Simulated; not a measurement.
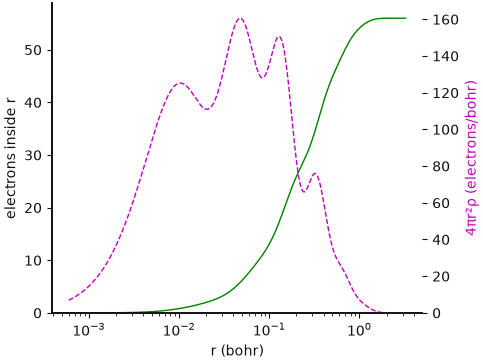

The Po²⁸⁺ ion in the configuration [Xe] 6s2. All numbers are computed, not measured: Dirac Kohn-Sham, PBE, spin-unpolarised, spherical densities, point nucleus (the in-house radial solver).

The plot shows the number of electrons inside radius r (solid) and the radial density 4πr²ρ (dashed).

Q: What does the plot show?

Answer: The count levels off at 56 electrons. Half of them lie within 0.228 bohr, 90 % within 0.708 bohr and 99 % within 1.28 bohr. The radial density has minima at 0.0203, 0.0838 and 0.243 bohr, where the count stands at 2.0, 11.0 and 29.0; these part the shells that the density resolves.

The run behind this took 0.22 s (wall time) on one thread of Intel Xeon Platinum 8259CL. The host was shared, so the time is rough.
